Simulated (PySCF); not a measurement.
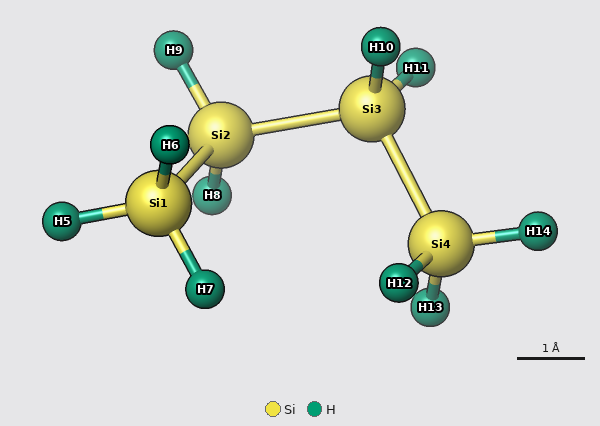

The structure (ball-and-stick view, seen at a tilt; atoms are numbered from 1 in the order of the input).

## Si4H10: one change and its effect

System: Si4H10 (tetrasilane), SMILES [SiH3][SiH2][SiH2][SiH3].
Method of run A: GIAO PBE0/STO-3G NMR shielding, non-relativistic, gas phase (PySCF 2.14.0).

The geometry comes from this level: PBE0-D3(BJ)/def2-SVP. Text and figures count atoms from 1; the logs count them from 0 in places.

**Input, run A**
```
{"job": {"kind": "nmr", "xc": "PBE0", "basis": "STO-3G", "pop": true}, "charge": 0, "multiplicity": 1}
Si     1.991801     1.031695     0.844348
Si     1.285089    -0.918902    -0.250793
Si    -0.975781    -1.293533     0.251850
Si    -2.219729     0.591012    -0.383625
H      3.432653     1.318904     0.566569
H      1.803143     0.876078     2.319813
H      1.169433     2.190399     0.377696
H      1.437174    -0.741224    -1.730156
H      2.124704    -2.082199     0.178068
H     -1.119356    -1.506854     1.727496
H     -1.486929    -2.509635    -0.456552
H     -1.726651     1.789207     0.363332
H     -2.044895     0.837140    -1.848497
H     -3.674634     0.405529    -0.093139
```

The first line tells a small driver script what to run in PySCF; the rest is the geometry in Å.

Command:
```bash
OMP_NUM_THREADS=1 python <driver script> task.json out
```

Hardware: 1 CPU thread, shared host.

**Output (run A)**
```
coarse grid: 12696 points
cycle   1  E = -1150.1416058711  dE = -1.093e+00  |g| = 1.019e-01  |ddm| = 3.787e+00
cycle   2  E = -1150.1449743534  dE = -3.368e-03  |g| = 5.961e-02  |ddm| = 3.039e-01
cycle   3  E = -1150.1464139870  dE = -1.440e-03  |g| = 4.946e-03  |ddm| = 1.120e-01
cycle   4  E = -1150.1464249042  dE = -1.092e-05  |g| = 1.267e-03  |ddm| = 1.185e-02
cycle   5  E = -1150.1464256340  dE = -7.298e-07  |g| = 2.330e-04  |ddm| = 2.930e-03
final grid: 101424 points
cycle   6  E = -1150.0954260704  dE = -2.343e-06  |g| = 1.157e-03  |ddm| = 6.207e-03
cycle   7  E = -1150.0954264138  dE = -3.434e-07  |g| = 7.945e-04  |ddm| = 3.553e-03
cycle   8  E = -1150.0954266811  dE = -2.673e-07  |g| = 1.242e-05  |ddm| = 1.399e-03
cycle   9  E = -1150.0954266811  dE = -6.867e-11  |g| = 3.624e-06  |ddm| = 3.086e-05
converged SCF energy = -1150.0954266811

GIAO shielding tensors (ppm)
atom      isotropic    diamagn.    paramagn.     s11        s22        s33       span
  0 Si     599.376     871.536    -272.160    587.717    595.770    614.642     26.926
  1 Si     596.870     873.177    -276.307    586.958    593.866    609.786     22.827
  2 Si     596.879     873.094    -276.215    586.956    593.873    609.808     22.852
  3 Si     599.397     871.637    -272.240    587.723    595.825    614.642     26.920
  4 H       31.125      30.172       0.953     27.293     28.039     38.042     10.749
  5 H       31.153      32.371      -1.218     27.298     29.050     37.112      9.814
  6 H       31.126      34.241      -3.115     26.565     30.272     36.542      9.977
  7 H       31.274      33.359      -2.085     27.530     28.591     37.700     10.170
  8 H       31.243      31.098       0.144     27.156     28.322     38.250     11.093
  9 H       31.273      32.869      -1.596     27.523     28.599     37.697     10.174
 10 H       31.244      31.225       0.019     27.153     28.326     38.252     11.098
 11 H       31.126      34.142      -3.015     26.565     30.270     36.544      9.979
 12 H       31.156      32.807      -1.652     27.301     29.050     37.116      9.815
 13 H       31.126      30.154       0.972     27.296     28.040     38.043     10.747
```

The input of run B differs as follows (lines with − go, lines with + come):
```diff
-"basis": "STO-3G"
+"basis": "6-31G"
```

What does this change do to the results?

The total energy of run B is 8282.1 kcal/mol lower, which measures the change of settings and not a stability. The HOMO goes from −5.46 to −7.99 eV. The LUMO goes from 5.59 to 0.25 eV. The dipole moment goes from 0.21 to 0.07 D. Of all shieldings, the largest change is that of Si1 and Si4, by −72.7 ppm. The number of SCF iterations is the same. The basis functions go from 46 to 72.

**Output (run B)**
```
coarse grid: 12696 points
cycle   1  E = -1163.3543369795  dE = -3.064e-01  |g| = 9.094e-02  |ddm| = 3.048e+00
cycle   2  E = -1163.3568392628  dE = -2.502e-03  |g| = 4.167e-02  |ddm| = 2.312e-01
cycle   3  E = -1163.3575406763  dE = -7.014e-04  |g| = 1.322e-02  |ddm| = 9.831e-02
cycle   4  E = -1163.3576189822  dE = -7.831e-05  |g| = 1.472e-03  |ddm| = 2.787e-02
cycle   5  E = -1163.3576199576  dE = -9.754e-07  |g| = 3.411e-04  |ddm| = 3.467e-03
final grid: 101424 points
cycle   6  E = -1163.2938008672  dE = -2.383e-06  |g| = 4.647e-04  |ddm| = 8.370e-03
cycle   7  E = -1163.2938009109  dE = -4.370e-08  |g| = 2.961e-04  |ddm| = 1.404e-03
cycle   8  E = -1163.2938009488  dE = -3.790e-08  |g| = 3.164e-05  |ddm| = 5.885e-04
cycle   9  E = -1163.2938009493  dE = -4.834e-10  |g| = 6.589e-06  |ddm| = 8.625e-05
converged SCF energy = -1163.2938009493

GIAO shielding tensors (ppm)
atom      isotropic    diamagn.    paramagn.     s11        s22        s33       span
  0 Si     526.665     881.747    -355.082    520.852    527.995    531.146     10.294
  1 Si     533.100     881.885    -348.786    525.432    533.355    540.512     15.080
  2 Si     533.094     881.852    -348.759    525.441    533.444    540.396     14.955
  3 Si     526.713     881.777    -355.065    520.909    528.086    531.143     10.234
  4 H       29.368      29.038       0.330     25.700     26.373     36.030     10.330
  5 H       29.374      29.702      -0.328     25.732     27.447     34.944      9.212
  6 H       29.288      30.084      -0.796     24.818     28.768     34.278      9.460
  7 H       29.585      30.385      -0.800     25.924     27.037     35.793      9.869
  8 H       29.515      29.853      -0.338     25.480     26.667     36.399     10.919
  9 H       29.583      30.350      -0.767     25.919     27.043     35.786      9.867
 10 H       29.517      29.882      -0.365     25.478     26.670     36.403     10.924
 11 H       29.287      30.076      -0.789     24.818     28.765     34.279      9.461
 12 H       29.374      29.779      -0.405     25.731     27.446     34.947      9.216
 13 H       29.370      29.045       0.325     25.705     26.374     36.031     10.326
```

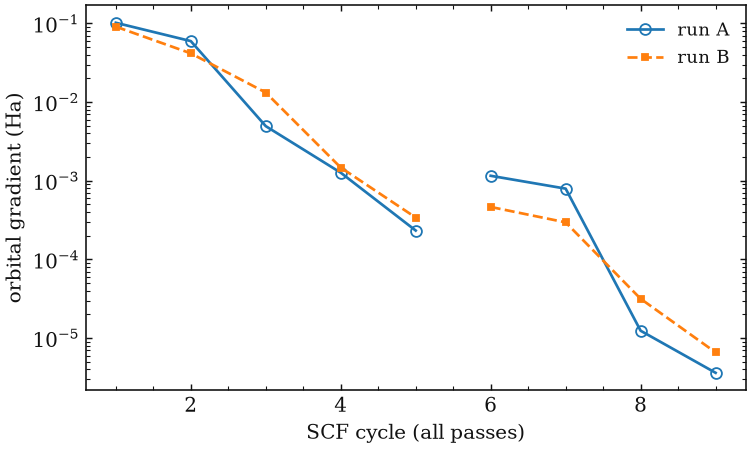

Convergence of the two runs: orbital gradient against the SCF cycle. A break in a curve parts two SCF passes (coarse and final grid). Run A takes 9 cycles in all, and run B takes 9.

**The two runs side by side**

```tsv
quantity	run A	run B
outcome	converged	converged
total energy (hartree)	−1150.095427	−1163.293801
HOMO (eV)	−5.46	−7.99
LUMO (eV)	5.59	0.25
dipole moment (D)	0.21	0.07
shielding of Si1 (ppm)	599.4	526.7
shielding of Si2 (ppm)	596.9	533.1
shielding of Si3 (ppm)	596.9	533.1
shielding of Si4 (ppm)	599.4	526.7
shielding of H7 (ppm)	31.1	29.3
shielding of H12 (ppm)	31.1	29.3
shielding of H13 (ppm)	31.2	29.4
SCF iterations	9	9
basis functions	46	72
wall time (shared host)	3 s	5.3 s
```

Hardware for the timed runs behind this: one thread of Arm Neoverse V2. The machines were shared with other jobs.
